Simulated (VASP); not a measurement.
# H on W(110): binding against coverage, part 4 of 10

Aim: adsorption energy and work function of H on W(110) from low coverage to a full layer.

VASP 6.6.1, plane waves and PAW; the level of theory is named at each step.

So far. Step 5 (Relaxing the slab, cell 1 x 1, k-mesh 10×10×1): The run ended after 11 ionic steps, 0.036 eV below its first step, once the forces on the free atoms met EDIFFG = -0.03. Step 6 (The vacuum level, cell 1 x 1, k-mesh 10×10×1): The vacuum level lies 4.83 eV above the Fermi level at the upper face; the two faces differ by 0.12 eV, the step that the slab's dipole of -0.005 e·Å makes.

**7. Relaxing the adsorbate, coverage 1/1, k-mesh 10×10×1**

This step: PBE; plane waves and PAW (W, H) (VASP 6.6.1).

System of this step: HW4 (W(110)). The cell holds 5 atoms: 4 W and 1 H. Cell: a = 3.172 Å, b = 2.747 Å, c = 21.729 Å, α = 90.0°, β = 90.0°, γ = 54.7°. It derives from W. 1 H over hollow sites of a 1 x 1 cell of W(110). Vacuum lies along c.

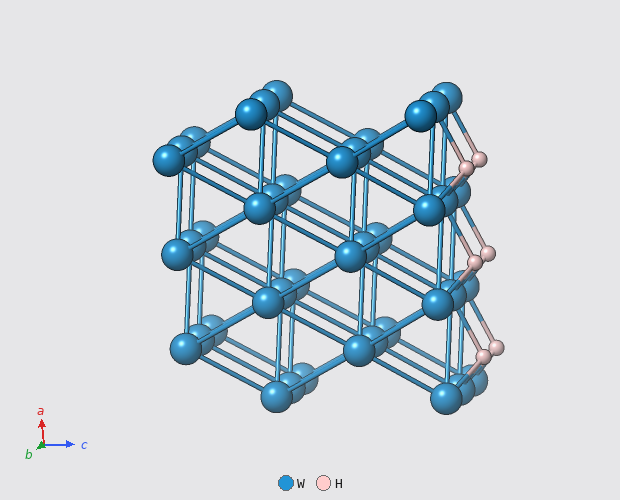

The cell of this step (tungsten blue, hydrogen pink). 3×2×1 cells are drawn. Some periodic images of atoms are drawn too.

The adsorbate starts over a high-symmetry site, and it relaxes with the upper layers within that symmetry.

INCAR reads:

```
SYSTEM = HW4
PREC = Normal
ENCUT = 320
EDIFF = 1E-05
NELM = 120
ISMEAR = 1
SIGMA = 0.15
LREAL = .FALSE.
ALGO = Fast
GGA = PE
NBANDS = 18
LASPH = .TRUE.
LORBIT = 11
LWAVE = .FALSE.
LCHARG = .FALSE.
KPAR = 8
IBRION = 2
NSW = 45
ISIF = 2
EDIFFG = -0.03
POTIM = 0.4
MAXMIX = 40
IDIPOL = 3
LDIPOL = .TRUE.
DIPOL = 0.5 0.5 0.537
```

POSCAR reads:

```
HW4
1.0
    3.1720616382      0.0000000000      0.0000000000
    1.5860308191      2.2429862947      0.0000000000
    0.0000000000      0.0000000000     21.7289588841
W H
4 1
Selective dynamics
Direct
    0.5000000000      0.0000000000      0.3451615000  F F F
    0.0000000000      0.0000000000      0.4483871700  F F F
    0.5000000000      0.0000000000      0.5519660600  T T T
    0.0000000000      0.0000000000      0.6509037400  T T T
    0.3750000000      0.2500000000      0.6877209700  T T T
```

KPOINTS reads:

```
Automatic mesh
0
Gamma
10 10 1
0 0 0
```

Potentials, in the order of the species: W and H (PBE family, release 64).

Launch:

```bash
mpirun -np 8 vasp_std
```

The log of the run:

```text
[banner, memory and clock lines left out]
running    8 mpi-ranks, on    1 nodes
 distrk:  each k-point on    1 cores,    8 groups
 distr:  one band on    1 cores,    1 groups

 POSCAR found type information on POSCAR W H
 POSCAR found :  2 types and       5 ions
 [... a notice as in an earlier step ...]

 LDA part: xc-table for (Slater+PW92), standard interpolation
 POSCAR, INCAR and KPOINTS ok, starting setup
 FFT: planning ... GRIDC
 FFT: planning ... GRID_SOFT
 FFT: planning ... GRID
 WAVECAR not read
 entering main loop
       N       E                     dE             d eps       ncg     rms          rms(c)
DAV:   1     0.819822420206E+02    0.81982E+02   -0.73792E+03  1118   0.739E+02
DAV:   2    -0.471637918792E+02   -0.12915E+03   -0.12600E+03  1650   0.206E+02
DAV:   3    -0.558183539592E+02   -0.86546E+01   -0.84079E+01  1340   0.551E+01
DAV:   4    -0.563181016371E+02   -0.49975E+00   -0.49284E+00  1932   0.108E+01
DAV:   5    -0.563250441815E+02   -0.69425E-02   -0.68404E-02  1576   0.136E+00    0.421E+01
RMM:   6    -0.545207856693E+02    0.18043E+01   -0.40238E+00  1154   0.103E+01    0.188E+01
RMM:   7    -0.116953179754E+03   -0.62432E+02   -0.77849E+01  1751   0.323E+01    0.216E+01
RMM:   8    -0.531741434331E+02    0.63779E+02   -0.20979E+01  1513   0.208E+01    0.530E+00
RMM:   9    -0.530219228272E+02    0.15222E+00   -0.19288E+00  1358   0.609E+00    0.225E+00
RMM:  10    -0.530083820614E+02    0.13541E-01   -0.31549E-01  1314   0.273E+00    0.173E+00
RMM:  11    -0.530058916199E+02    0.24904E-02   -0.11320E-01  1523   0.114E+00    0.131E+00
RMM:  12    -0.530112435994E+02   -0.53520E-02   -0.23236E-02  1222   0.699E-01    0.750E-01
RMM:  13    -0.529998795632E+02    0.11364E-01   -0.24989E-02  1330   0.561E-01    0.269E-01
RMM:  14    -0.529987076367E+02    0.11719E-02   -0.44300E-03  1252   0.325E-01    0.910E-02
RMM:  15    -0.529988858908E+02   -0.17825E-03   -0.21649E-03  1506   0.150E-01    0.542E-02
RMM:  16    -0.529990098339E+02   -0.12394E-03   -0.43667E-04  1246   0.852E-02    0.459E-02
RMM:  17    -0.529989623216E+02    0.47512E-04   -0.25348E-04  1251   0.503E-02    0.188E-02
RMM:  18    -0.529989911720E+02   -0.28850E-04   -0.12762E-04  1087   0.366E-02    0.183E-02
RMM:  19    -0.529990037185E+02   -0.12546E-04   -0.53809E-05   889   0.249E-02    0.124E-02
RMM:  20    -0.529990399644E+02   -0.36246E-04   -0.18456E-05   771   0.177E-02    0.744E-03
RMM:  21    -0.529990739522E+02   -0.33988E-04   -0.99922E-06   745   0.133E-02    0.966E-03
RMM:  22    -0.529991128513E+02   -0.38899E-04   -0.71384E-06   743   0.110E-02    0.657E-03
RMM:  23    -0.529991318750E+02   -0.19024E-04   -0.52517E-06   683   0.885E-03    0.442E-03
RMM:  24    -0.529991383179E+02   -0.64429E-05   -0.21386E-06   590   0.694E-03
   1 F= -.52999138E+02 E0= -.52998808E+02  d E =-.529991E+02
 curvature:   0.00 expect dE= 0.000E+00 dE for cont linesearch  0.000E+00
 trial: gam= 0.00000 g(F)=  0.879E-01 g(S)=  0.000E+00 ort = 0.000E+00 (trialstep = 0.100E+01)
 search vector abs. value=  0.879E-01
 bond charge predicted
       N       E                     dE             d eps       ncg     rms          rms(c)
DAV:   1    -0.530757828814E+02   -0.76651E-01   -0.37061E+00  1168   0.112E+01    0.410E-01
RMM:   2    -0.530764330794E+02   -0.65020E-03   -0.31642E-02  1130   0.138E+00    0.533E-01
RMM:   3    -0.530753274603E+02    0.11056E-02   -0.86429E-03  1251   0.503E-01    0.301E-01
RMM:   4    -0.530752659616E+02    0.61499E-04   -0.39549E-03  1174   0.326E-01    0.159E-01
RMM:   5    -0.530752190926E+02    0.46869E-04   -0.10546E-03  1331   0.165E-01    0.971E-02
RMM:   6    -0.530749534499E+02    0.26564E-03   -0.29326E-04  1293   0.682E-02    0.540E-02
RMM:   7    -0.530749460598E+02    0.73902E-05   -0.16419E-04  1232   0.455E-02    0.170E-02
RMM:   8    -0.530749597293E+02   -0.13670E-04   -0.49217E-05   897   0.274E-02    0.833E-03
RMM:   9    -0.530749644648E+02   -0.47355E-05   -0.11109E-05   733   0.167E-02
   2 F= -.53074964E+02 E0= -.53074426E+02  d E =-.758261E-01
[... from here on, the cycles between the ionic steps are left out ...]
   3 F= -.53154736E+02 E0= -.53154956E+02  d E =-.155598E+00
   4 F= -.53174576E+02 E0= -.53174766E+02  d E =-.198402E-01
   5 F= -.53175659E+02 E0= -.53175816E+02  d E =-.209225E-01
   6 F= -.53194787E+02 E0= -.53195005E+02  d E =-.191281E-01
   7 F= -.53207052E+02 E0= -.53207365E+02  d E =-.313937E-01
   8 F= -.53217345E+02 E0= -.53217838E+02  d E =-.102925E-01
   9 F= -.53219308E+02 E0= -.53219910E+02  d E =-.122554E-01
  10 F= -.53219902E+02 E0= -.53220535E+02  d E =-.593768E-03
  11 F= -.53219915E+02 E0= -.53220562E+02  d E =-.607157E-03
 curvature:  -1.54 expect dE=-0.341E-03 dE for cont linesearch -0.948E-06
 trial: gam= 0.38141 g(F)=  0.221E-03 g(S)=  0.000E+00 ort = 0.213E-04 (trialstep = 0.209E+01)
 search vector abs. value=  0.345E-03
 bond charge predicted
       N       E                     dE             d eps       ncg     rms          rms(c)
DAV:   1    -0.532201531017E+02   -0.23827E-03   -0.13078E-01  1124   0.198E+00    0.546E-02
RMM:   2    -0.532201298316E+02    0.23270E-04   -0.61417E-04  1127   0.207E-01    0.638E-02
RMM:   3    -0.532201405194E+02   -0.10688E-04   -0.23490E-04  1252   0.735E-02    0.396E-02
RMM:   4    -0.532201438346E+02   -0.33151E-05   -0.57931E-05   987   0.389E-02
  12 F= -.53220144E+02 E0= -.53220793E+02  d E =-.228860E-03
 trial-energy change:   -0.000229  1 .order   -0.000208   -0.000479    0.000063
 step:   1.8468(harm=  1.8468)  dis= 0.00552  next Energy=   -53.220127 (dE=-0.212E-03)
 reached required accuracy - stopping structural energy minimisation
```

Elapsed: 19 s, on 8 MPI ranks of Intel Xeon 6975P-C (Granite Rapids), shared host; peak memory 1.6 GiB.

OUTCAR, selected parts (step 7):

```text
   NELECT =      25.0000    total number of electrons

 dipolmoment           0.000000      0.000000     -0.021451 electrons x Angstroem

 E-fermi :   0.6727

 k-point     1 :       0.0000    0.0000    0.0000
  band No.  band energies     occupation
    ...
      9      -0.8696      2.00000
     10      -0.7984      2.00000
     11      -0.6779      2.00000
     12      -0.4840      2.00000
     13      -0.0957      2.00000
     14       0.9342     -0.03337
     15       1.3805     -0.00000
     16       2.1297     -0.00000
     17       2.3993     -0.00000
     18       2.5536     -0.00000

  Total       -6.0483176     -2.8086194     -1.8781737      0.0000000      0.0299375      0.0000000
  in kB      -62.6813027    -29.1069241    -19.4643177      0.0000000      0.3102554      0.0000000
  external PRESSURE =     -37.0841815 kB  Pullay stress =       0.0000000 kB

 POSITION                                       TOTAL-FORCE (eV/Angst)
 -----------------------------------------------------------------------------------
      1.58603      0.00000      7.50000        -0.000000      0.018417      0.646839
      0.00000      0.00000      9.74299         0.000000     -0.034757     -0.639554
      3.17206      2.22863     11.99513         0.000000      0.001074     -0.013473
      1.58603      2.18082     14.20168         0.000000      0.007421      0.013573
      1.58603      0.63502     15.31080        -0.000000      0.007844     -0.007384
 -----------------------------------------------------------------------------------
    total drift:                                0.000002     -0.003101     -0.001259

  FREE ENERGIE OF THE ION-ELECTRON SYSTEM (eV)
  ---------------------------------------------------
  free  energy   TOTEN  =       -53.2201438346 eV

  energy  without entropy=      -53.2220919560  energy(sigma->0) =      -53.22079321

 vacuum level on the upper side and lower side of the slab         5.084         5.611

[... 8 parts as in an earlier step ...]

[... 10 further parts left out ...]
```

This run has no spin polarisation. Its electron count is odd, so without a moment it is a metal by construction. The run keeps the 2 symmetry operations of its start, so it cannot find a distortion of lower symmetry.

The steps of the relaxation:

| step | energy less that of the first step (eV) | largest force (eV/Å) |
| --- | --- | --- |
| 1 | 0.0000 | 1.2306 |
| 2 | -0.0758 | 0.9819 |
| 3 | -0.1556 | 0.6769 |
| 4 | -0.1754 | 0.5119 |
| 5 | -0.1765 | 0.6491 |
| 6 | -0.1956 | 0.3958 |
| 7 | -0.2079 | 0.3452 |
| 8 | -0.2182 | 0.1369 |
| 9 | -0.2202 | 0.1006 |
| 10 | -0.2208 | 0.0661 |
| 11 | -0.2208 | 0.0674 |
| 12 | -0.2210 | 0.0155 |

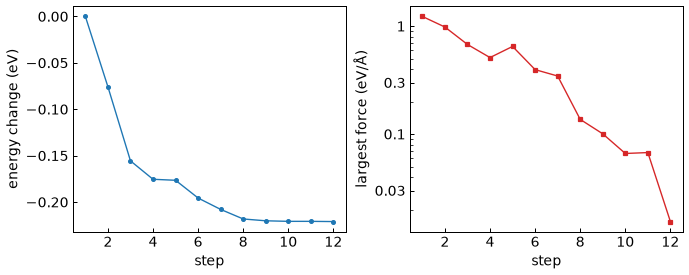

Energy and largest force along the relaxation.

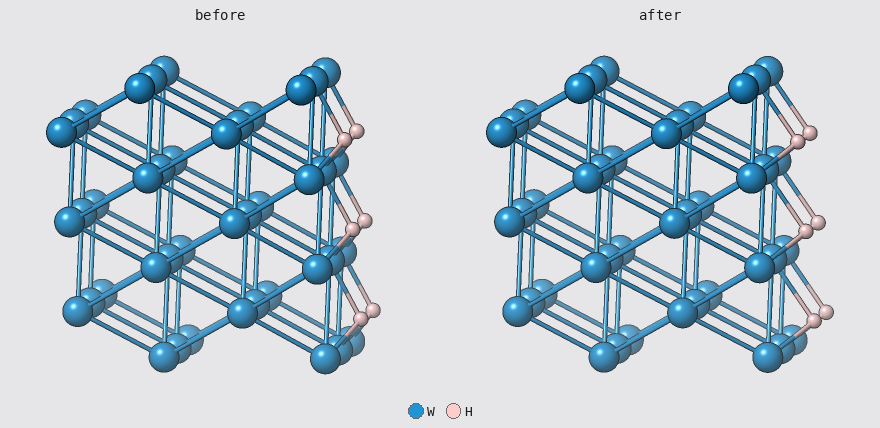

Before and after, at one scale.

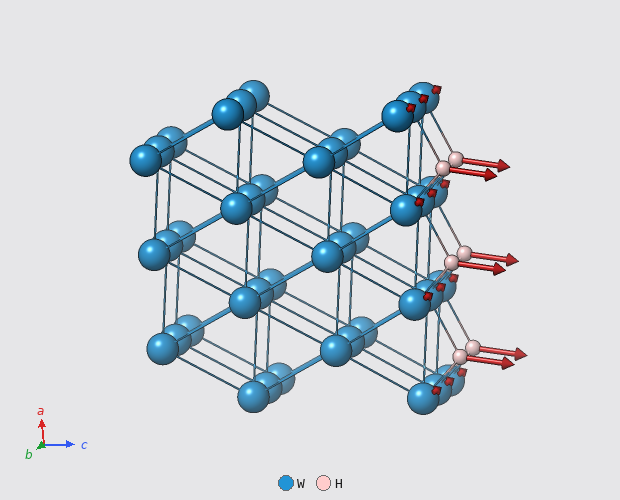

Displacements in the relaxation, exaggerated; the longest in the cell stands for 0.37 Å. 3×2×1 cells are drawn. Some periodic images of atoms are drawn too.

The atoms that moved most (Å):

| atom | dx | dy | dz | length |
| --- | --- | --- | --- | --- |
| H5 | 0.000 | 0.074 | 0.367 | 0.375 |
| W4 | 0.000 | -0.062 | 0.058 | 0.085 |
| W3 | 0.000 | -0.014 | 0.001 | 0.014 |

Final coordinates:

```cif
data_structure
_symmetry_space_group_name_H-M 'P 1'
_symmetry_Int_Tables_number 1
_cell_length_a 3.1721
_cell_length_b 2.7471
_cell_length_c 21.7290
_cell_angle_alpha 90.000
_cell_angle_beta 90.000
_cell_angle_gamma 54.736
_cell_volume 154.60
loop_
_atom_site_label
_atom_site_type_symbol
_atom_site_fract_x
_atom_site_fract_y
_atom_site_fract_z
_atom_site_occupancy
W1 W 0.50000 0.00000 0.34516 1
W2 W 0.00000 0.00000 0.44839 1
W3 W 0.50320 0.99360 0.55203 1
W4 W 0.01386 0.97229 0.65358 1
H5 H 0.35844 0.28312 0.70463 1
```

This step gave:

| Quantity | Value |
| --- | --- |
| electronic cycles | 96 |
| electrons | 25 |
| free energy (TOTEN) | -53.2201 eV |
| energy at zero smearing | -53.2208 eV |
| Fermi energy | 0.6727 eV |
| dipole moment | 0, 0, -0.02145 e·Å |

The run ended after 12 ionic steps, 0.221 eV below its first step, once the forces on the free atoms met EDIFFG = -0.03.

VASP counts the dipole in electrons times Å, so a positive number points the physical dipole along −c.

**8. The vacuum level with the adsorbate, coverage 1/1, k-mesh 10×10×1**

A static run like the clean slab's shows how the vacuum level shifts, by charge transfer, by any dipole of the adsorbate and by the slab's own rearrangement.

INCAR reads:

```
SYSTEM = HW4
PREC = Normal
ENCUT = 320
EDIFF = 1E-06
NELM = 120
ISMEAR = 1
SIGMA = 0.15
LREAL = .FALSE.
ALGO = Fast
GGA = PE
NBANDS = 18
LASPH = .TRUE.
LORBIT = 11
LWAVE = .FALSE.
LCHARG = .FALSE.
KPAR = 8
IDIPOL = 3
LDIPOL = .TRUE.
DIPOL = 0.5 0.5 0.541
LVHAR = .TRUE.
LVACPOTAV = .TRUE.
```

POSCAR reads:

```
HW4
1.0
    3.1720616382      0.0000000000      0.0000000000
    1.5860308191      2.2429862947      0.0000000000
    0.0000000000      0.0000000000     21.7289588841
W H
4 1
Selective dynamics
Direct
    0.5000000000      0.0000000000      0.3451615000  F F F
    0.0000000000      0.0000000000      0.4483871700  F F F
    0.5032001092      0.9935997816      0.5520343656  T T T
    0.0138569717      0.9722860565      0.6535829053  T T T
    0.3584421756      0.2831156488      0.7046263219  T T T
```

KPOINTS is that of step 7.

Launch:

```bash
mpirun -np 8 vasp_std
```

The log of the run:

```text
[... set-up lines as in an earlier step ...]
 entering main loop
       N       E                     dE             d eps       ncg     rms          rms(c)
DAV:   1     0.796333017771E+02    0.79633E+02   -0.73499E+03  1118   0.739E+02
DAV:   2    -0.476468030915E+02   -0.12728E+03   -0.12420E+03  1662   0.203E+02
DAV:   3    -0.560480422775E+02   -0.84012E+01   -0.82037E+01  1390   0.540E+01
DAV:   4    -0.564571713724E+02   -0.40913E+00   -0.40521E+00  1936   0.102E+01
DAV:   5    -0.564627971215E+02   -0.56257E-02   -0.55650E-02  1552   0.127E+00    0.407E+01
RMM:   6    -0.541836453855E+02    0.22792E+01   -0.32511E+00  1263   0.991E+00    0.179E+01
RMM:   7    -0.677476311789E+02   -0.13564E+02   -0.17186E+01  1705   0.141E+01    0.151E+01
RMM:   8    -0.542586852076E+02    0.13489E+02   -0.10636E+01  1685   0.125E+01    0.539E+00
RMM:   9    -0.532652605091E+02    0.99342E+00   -0.19752E+00  1432   0.638E+00    0.252E+00
RMM:  10    -0.532357494383E+02    0.29511E-01   -0.35986E-01  1570   0.320E+00    0.153E+00
RMM:  11    -0.532319943193E+02    0.37551E-02   -0.78914E-02  1737   0.107E+00    0.133E+00
RMM:  12    -0.532207541119E+02    0.11240E-01   -0.29165E-02  1453   0.732E-01    0.765E-01
RMM:  13    -0.532204121069E+02    0.34200E-03   -0.15648E-02  1623   0.471E-01    0.173E-01
RMM:  14    -0.532199982865E+02    0.41382E-03   -0.25007E-03  1535   0.220E-01    0.981E-02
RMM:  15    -0.532199754781E+02    0.22808E-04   -0.10928E-03  1641   0.122E-01    0.355E-02
RMM:  16    -0.532199893640E+02   -0.13886E-04   -0.31898E-04  1672   0.648E-02    0.273E-02
RMM:  17    -0.532199967181E+02   -0.73541E-05   -0.13709E-04  1651   0.410E-02    0.206E-02
RMM:  18    -0.532200258599E+02   -0.29142E-04   -0.23230E-04  1615   0.589E-02    0.285E-02
RMM:  19    -0.532200100280E+02    0.15832E-04   -0.43183E-05  1369   0.371E-02    0.123E-02
RMM:  20    -0.532200472175E+02   -0.37189E-04   -0.19984E-05  1459   0.158E-02    0.122E-02
RMM:  21    -0.532200743114E+02   -0.27094E-04   -0.86379E-06  1223   0.102E-02    0.732E-03
RMM:  22    -0.532201157654E+02   -0.41454E-04   -0.67157E-06  1206   0.104E-02    0.398E-03
RMM:  23    -0.532201380039E+02   -0.22239E-04   -0.34271E-06  1051   0.770E-03    0.189E-03
RMM:  24    -0.532201435702E+02   -0.55664E-05   -0.11293E-06   848   0.490E-03    0.128E-03
RMM:  25    -0.532201472450E+02   -0.36748E-05   -0.87331E-07   802   0.407E-03    0.149E-03
RMM:  26    -0.532201476070E+02   -0.36200E-06   -0.40625E-07   719   0.336E-03
 [... a notice as in an earlier step ...]

   1 F= -.53220148E+02 E0= -.53220793E+02  d E =0.193689E-02
```

Elapsed: 5 s, on 8 MPI ranks; peak memory 1.4 GiB; 36 s of CPU time.

From OUTCAR (step 8):

```text
   NELECT =      25.0000    total number of electrons

 dipolmoment           0.000000      0.000000     -0.021026 electrons x Angstroem

 E-fermi :   0.6711

 k-point     1 :       0.0000    0.0000    0.0000
  band No.  band energies     occupation
    ...
      9      -0.8713      2.00000
     10      -0.7998      2.00000
     11      -0.6792      2.00000
     12      -0.4857      2.00000
     13      -0.0973      2.00000
     14       0.9326     -0.03339
     15       1.3788     -0.00000
     16       2.1279     -0.00000
     17       2.4070     -0.00000
     18       2.8565     -0.00000

  Total       -6.0492591     -2.8077837     -1.8778061      0.0000000      0.0302414      0.0000000
  in kB      -62.6910600    -29.0982637    -19.4605080      0.0000000      0.3134048      0.0000000
  external PRESSURE =     -37.0832772 kB  Pullay stress =       0.0000000 kB

 POSITION                                       TOTAL-FORCE (eV/Angst)
 -----------------------------------------------------------------------------------
      1.58603      0.00000      7.50000         0.000000      0.017951      0.646791
      0.00000      0.00000      9.74299         0.000000     -0.036395     -0.640463
      3.17206      2.22863     11.99513         0.000000      0.005407     -0.010095
      1.58603      2.18082     14.20168         0.000000      0.005834      0.011591
      1.58603      0.63502     15.31080        -0.000000      0.007203     -0.007824
 -----------------------------------------------------------------------------------
    total drift:                                0.000002     -0.000390      0.000456

  FREE ENERGIE OF THE ION-ELECTRON SYSTEM (eV)
  ---------------------------------------------------
  free  energy   TOTEN  =       -53.2201476070 eV

  energy  without entropy=      -53.2220844928  energy(sigma->0) =      -53.22079324

 vacuum level on the upper side and lower side of the slab         5.097         5.629

[... 7 parts as in an earlier step ...]

[... 10 further parts left out ...]
```

Numbers from this step:

```yaml
electronic_cycles: 26
fermi_energy: 0.6711 eV
dipole_moment: 0, 0, -0.02103 e·Å
vacuum_levels: 5.097, 5.629 eV
work_functions_of_the_upper_and_lower_face: 4.426, 4.958 eV
```

The planar average of the electrostatic potential oscillates, so the rows of the table below give means over windows of 2.26 Å about each position, cut where the curve ends. Its maxima inside the range that stand out by 2 % of the span (Å: eV): 1.2: 4.96, 8.6: -2.51, 10.9: -2.66, 13.1: -2.89. Its minima: 7.5: -11.9, 9.7: -12.5, 12.0: -12.5, 14.3: -12.4.

Zero at the Fermi level. Planar average of the electrostatic potential against height; means over each step:

| height (Å) | planar average of the electrostatic potential (eV) |
| --- | --- |
| 1.13 | 4.77 |
| 3.39 | 4.95 |
| 5.65 | 2.78 |
| 7.91 | -7.40 |
| 10.17 | -7.80 |
| 12.43 | -7.90 |
| 14.69 | -7.10 |
| 16.95 | 4.08 |
| 19.21 | 4.43 |
| 21.47 | 4.43 |

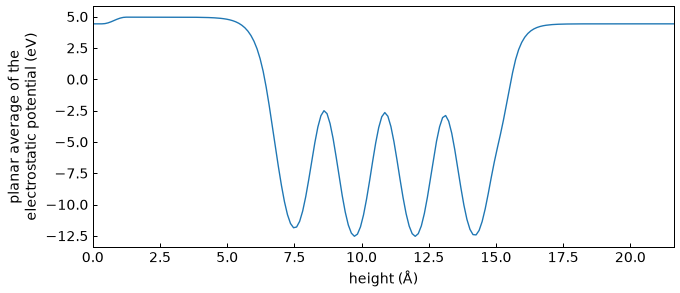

Planar average of the electrostatic potential, plotted against height.

Force by atom:

| atom | x (eV/Å) | y (eV/Å) | z (eV/Å) | size |
| --- | --- | --- | --- | --- |
| W1 | 0.000 | 0.018 | 0.647 | 0.647 |
| W2 | 0.000 | -0.036 | -0.640 | 0.641 |
| W3 | 0.000 | 0.005 | -0.010 | 0.011 |
| W4 | 0.000 | 0.006 | 0.012 | 0.013 |
| H5 | 0.000 | 0.007 | -0.008 | 0.011 |

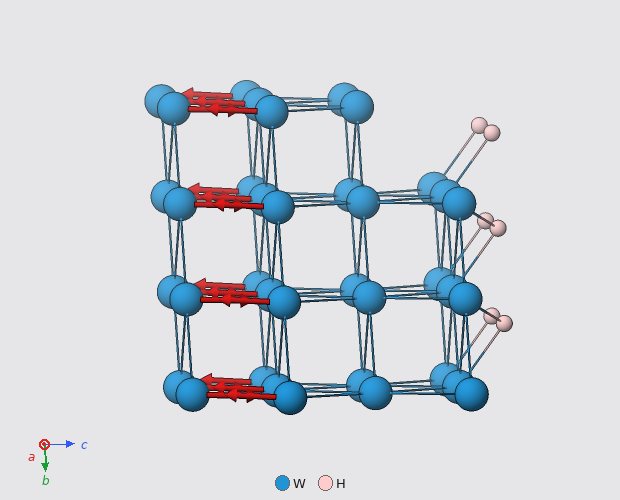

Force as arrows, the longest 0.647 eV/Å. 2×3×1 cells are drawn. Some periodic images of atoms are drawn too.

At the end the adsorbate's closest contact with the slab is H-W at 1.90 Å, 1.55 Å to the side of the slab's atom, and its lowest atom lies 1.11 Å above the highest atom of the slab.

The vacuum level lies 4.43 eV above the Fermi level at the upper face; the two faces differ by 0.53 eV, the step that the slab's dipole of -0.021 e·Å makes.

VASP counts the dipole in electrons times Å, so a positive number points the physical dipole along −c.

The program found no field-free point at its default tolerance, but its printed level agrees with the flat part of the planar average.

(Part 4 of 10 ends here.)

[Lines on the potential files, build, host, timing and source positions are cut from VASP's logs without a mark.]

[Logs are printed without paths, hosts, clocks, repeated set-up lines and the standing remarks that a program may print on its own settings, such as how far it seeks lower states.]

[Hosts, paths, dates, database ids (printed as entryN), source tags and the programs' standing remarks are cut or masked in the printed files.]

[Runs that stopped without an error message from VASP are left out.]

[In band tables of VASP the shares of atoms and orbitals are scaled to a sum of 1 inside the atoms' spheres.]
